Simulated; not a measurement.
# Al3CrN4: what the fields show

Input file:

```
crystal:
  lattice:
    - [0.0021990637, 4.1038209976, -4.1003698004]
    - [4.1060200613, 4.1060200613, 1.0e-10]
    - [4.1038209976, 0.0021990637, -4.1003698004]
  atoms:
    - { symbol: Cr, position: [0.25, 0.75, 0.25], spin: 2.61 }
    - { symbol: Cr, position: [0.25, 0.25, 0.25], spin: 2.61 }
    - { symbol: Al, position: [0.75, 0.75, 0.25] }
    - { symbol: Al, position: [0.75, 0.25, 0.25] }
    - { symbol: Al, position: [0.25, 0.75, 0.75] }
    - { symbol: Al, position: [0.25, 0.25, 0.75] }
    - { symbol: Al, position: [0.75, 0.75, 0.75] }
    - { symbol: Al, position: [0.75, 0.25, 0.75] }
    - { symbol: "N", position: [0.5033638545, -0.0033638545, 0.5033638545] }
    - { symbol: "N", position: [0.5033638545, 0.4966361455, 0.5033638545] }
    - { symbol: "N", position: [-0.0057549273, 0.0, 0.5057549273] }
    - { symbol: "N", position: [-0.0057549273, 0.5, 0.5057549273] }
    - { symbol: "N", position: [0.5057549273, 0.0, -0.0057549273] }
    - { symbol: "N", position: [0.5057549273, 0.5, -0.0057549273] }
    - { symbol: "N", position: [-0.0033638545, 0.0033638545, -0.0033638545] }
    - { symbol: "N", position: [-0.0033638545, 0.5033638545, -0.0033638545] }
basis:
  ecutwfc: 420
kpoints:
  mp_grid: { grid: [8, 8, 8] }
  band_path: { path: [[0.0, 0.0, 0.0], [0.5, 0.0, 0.5]], npoints: 1 }
hamiltonian:
  xc: pbe
scf:
  occupations: { method: gaussian, width: 0.01 }
  n_extra_bands: 11
output:
  forces: true
  stress: true
  eigenvalues: true
  populations: true
  write_density: true
  write_potential: true
  elf: true
  volumetric_format: npy
magnetization:
  spin_polarized: true
```

Run with:

```sh
dft run input.yaml --threads 4 --pin off --max-ram 10240MiB --backend cpu --events-out ev --progress --plain --runs-dir out
```

Space group Cmmm; a generated structure, not necessarily the stable one; the SCF solution may not be the lowest one; the program warned that another magnetic order may lie lower; spin-polarised.

These are results of an electronic-structure code, DFT PBE, scalar-relativistic, plane waves, PAW, not measurements.

The density is the valence pseudo-density of a PAW calculation; it isn't the true density close to the nuclei.

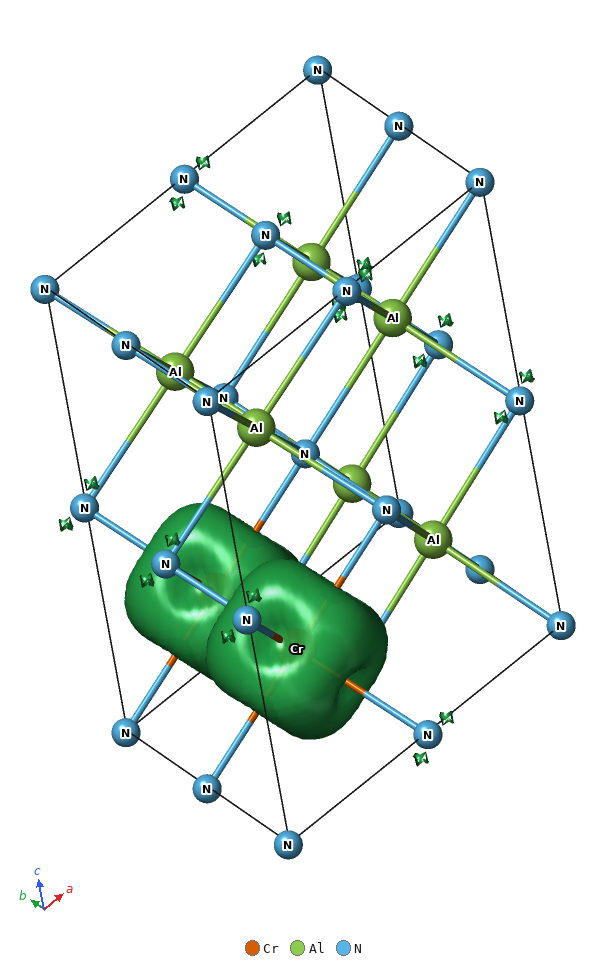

Figure 1. Isosurfaces of the spin density at +0.08 (green) and −0.08 e/Å³ (red), seen slightly off an axis. Sticks mark near contacts.

> Describe the spin distribution.

The largest spin moments sit on Cr: +2.4 μB (×2) in one cell of 16 atoms: parallel moments (a ferromagnetic arrangement) in this solution. The cell of the calculation (16 atoms) carries 6.0 μB of net spin moment. Only one sign reaches the isovalue.

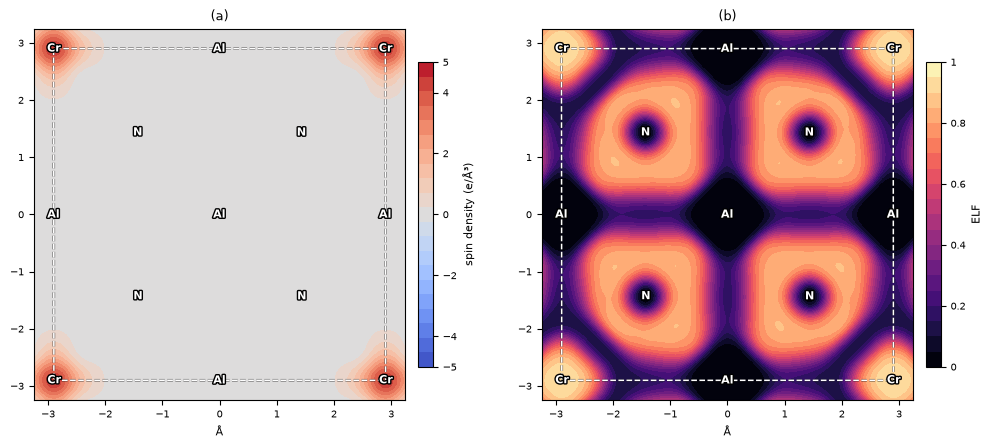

Figure 2. (a) spin density; (b) ELF on the (110) plane of the calculation cell.

> What do the fields say about this system?

- Atoms in the plane: Cr, Al and N.
- Al–N (2.02 Å): the ELF peaks at about 0.85 in the valence shell of N, 0.7 Å from its nucleus, and is about 0.80 at the midpoint.
- Cr–N (2.08 Å): the ELF peaks at about 0.80 in the valence shell of N, 0.7 Å from its nucleus, and is about 0.25 at the midpoint; no shared electron pair shows on this line.
- The features right at Cr lie inside the PAW spheres, where the map follows smoothed inner orbitals and isn't to be read closely.

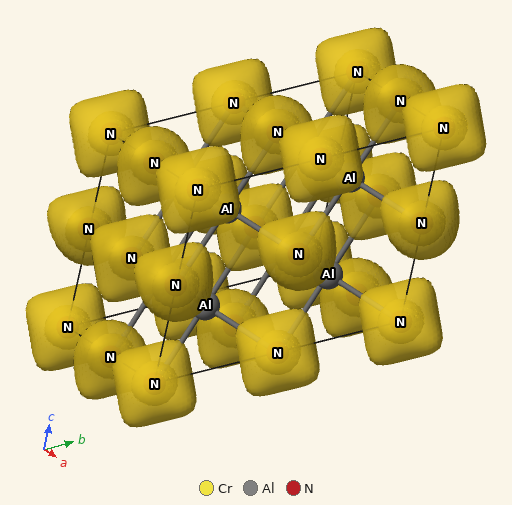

Figure 3. Isosurface of the electron localisation function at 0.75 (yellow), seen slightly off an axis. Core shells and regions of very low density are left out. Sticks mark near contacts.

> Identify the bonds, lone pairs and shells in this picture.

At this value the surface marks out eight regions on N in which the atom's valence shell and bonds are merged, counted in one cell of 16 atoms. Regions shared between cells count once.

Cost: the run behind this (16 atoms in its input) took 87 s of wall time on 4 threads of Intel Xeon at 2.5 GHz (Skylake/Cascade Lake), with a peak memory of 1.3 GiB. The host was shared with other jobs. The program was a development build.
